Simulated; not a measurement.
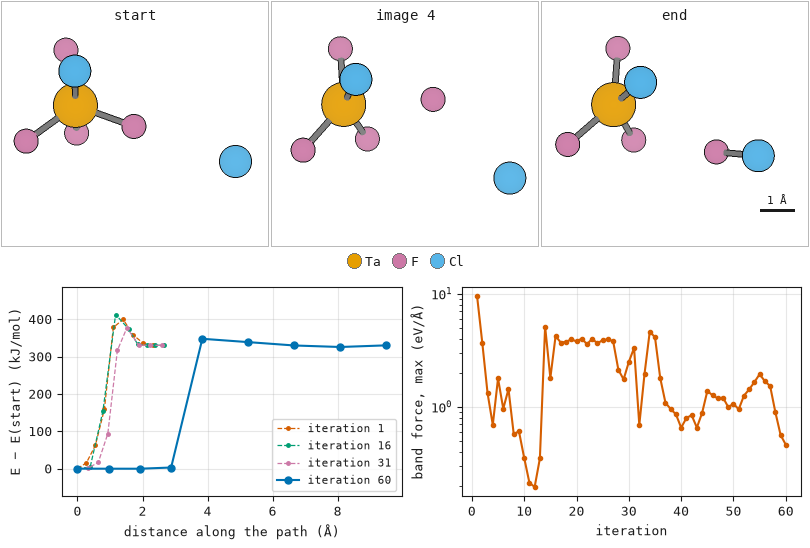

A search for the minimum-energy path of TaCl₂F₄ (multiplicity 2), made up at the start of TaClF4 and Cl by the nudged elastic band. Images are numbered from 0 (start) to 8 (end). The plot follows the band through its iterations. A ball-and-stick model, seen from a free direction.

These are results of an electronic-structure code, UHF/def2-SVP, not measurements. Run with 7 movable images; climbing image; force threshold 0.05 eV/Å; iteration limit 60; starting path through a guess of the saddle point.

How did the profile develop, and is the result final?

Answer. The result isn't final. The band hadn't converged when the run stopped after 60 iterations. The largest component of the band force went from 9.5 to 0.46 eV/Å. The barrier read from it is provisional: over the last two iterations the highest image moved from 345.0 kJ/mol to 347.7 kJ/mol. The first iteration put the highest image at 399.9 kJ/mol. The energy climbs by 347.7 kJ/mol to image 4 and then falls by 17.6 kJ/mol, so the end point sits at +330.1 kJ/mol.

Limits of the set-up: the start holds two separate molecules, 3.2 Å apart at their closest, whose relative position is a soft coordinate and is computed without a dispersion correction; Hartree-Fock leaves out electron correlation.

The run took 29 min on 4 threads of Arm Neoverse V2, on a shared host, peak memory 0.61 GiB.
